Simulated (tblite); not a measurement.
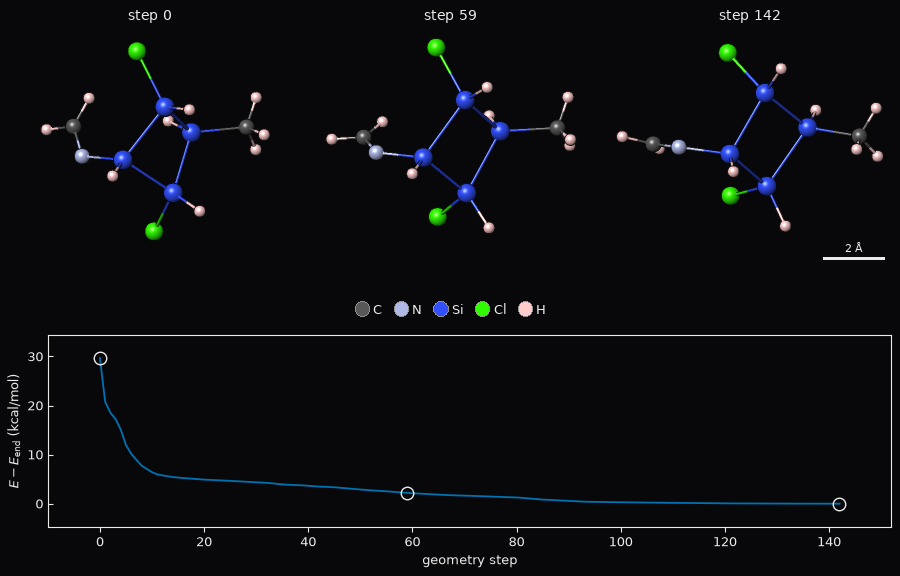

Frames of a relaxation of C₂H₉Cl₂NSi₄, marked on the history of the run. The picture is a ball-and-stick view, seen face on.

Theory: GFN2-xTB geometry optimisation, gas phase (tblite 0.8.0). 

### What happens along the run?

The largest move after the best rigid fit is that of an H atom, 1.96 Å. By element the largest moves are H 1.96 Å, Cl 1.69 Å, C 1.20 Å, N 1.06 Å, Si 0.86 Å. Near-neighbour distances that change, for instance: Si–Si 3.040 → 3.396 Å, Si–Si 2.203 → 2.386 Å, Si–Si 2.237 → 2.386 Å, N–Si 1.777 → 1.714 Å. Among the angles between lasting bonds that change: N–Si–H 114.9° → 99.0°, N–Si–Si 108.1° → 123.3°, Cl–Si–H 114.9° → 101.0°. Among other motions, torsion angles change about N–Si by about 75°, Si–Si by about 35°. After 142 geometry steps the energy has fallen by 29.7 kcal/mol. The run took 4.4 s on 1 thread of Arm Neoverse N1, with other jobs on the host. From step 0 to 59: an H atom moves most (0.99 Å), energy −27.5 kcal/mol. From step 59 to 142: an H atom moves most (1.22 Å), energy −2.19 kcal/mol.

```
step  E − E(0), kcal/mol
   0                0.00
   1               -8.90
   2              -11.13
   3              -12.44
   4              -14.59
   5              -17.73
   6              -19.50
   7              -20.76
   8              -21.90
   9              -22.61
  10              -23.25
  17              -24.54
  24              -24.97
  31              -25.38
  38              -25.89
  45              -26.33
  52              -26.95
  59              -27.48
  66              -27.89
  73              -28.14
  79              -28.38
  86              -28.90
  93              -29.27
 100              -29.38
 107              -29.48
 114              -29.54
 121              -29.62
 128              -29.65
 135              -29.67
 142              -29.67
```
